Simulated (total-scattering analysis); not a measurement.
# The surroundings of an atom in liquid C

The sample is liquid C at 7500 K, 64 atoms in a periodic box. The method: ab initio molecular dynamics, DFT, PBE, plane waves, PAW, Langevin thermostat, no spin, fixed volume, run in the unnamed code. The density is 2.90 g/cm³, the mean pressure 50.4 GPa. All curves are averages over 0.7 ps. That is long enough for bond lengths and angles, too short for slow changes of the network. It starts from the last frame of a classical run.

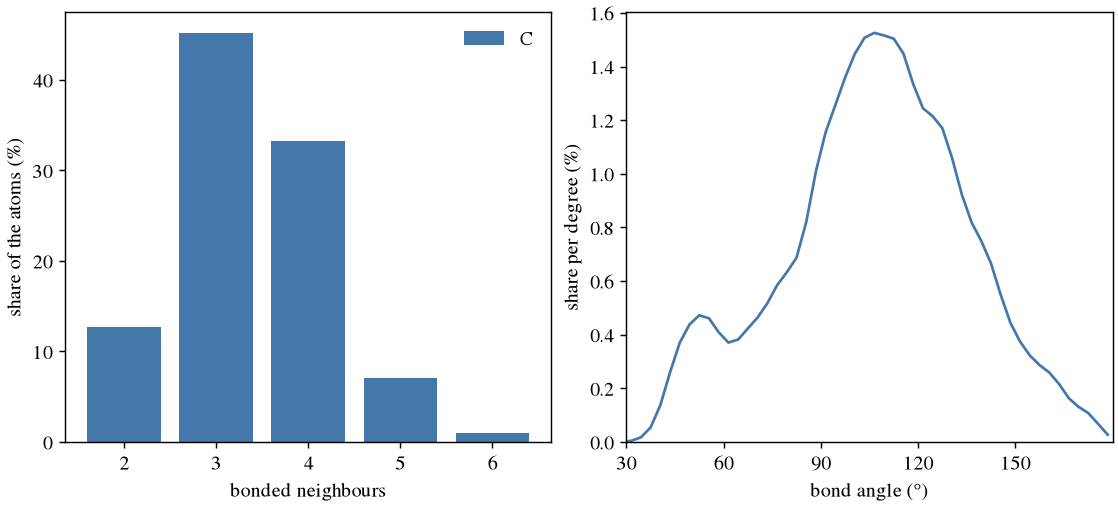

Two atoms count as bonded up to 1.94 Å for C–C, the first minimum of their pair function. 45 % of the C atoms have three neighbours (3.37 on average). The angles between two bonds at an atom cluster around 54° and 106°.

Unless a measurement is named, the values are calculated.

The run (unnamed code, dynamics stopped short of 1425 steps, PBE, C, 64 atoms, k-mesh 1×1×1, cutoff 420 eV) took 40 min on 4 threads of Arm Neoverse V2, shared host.
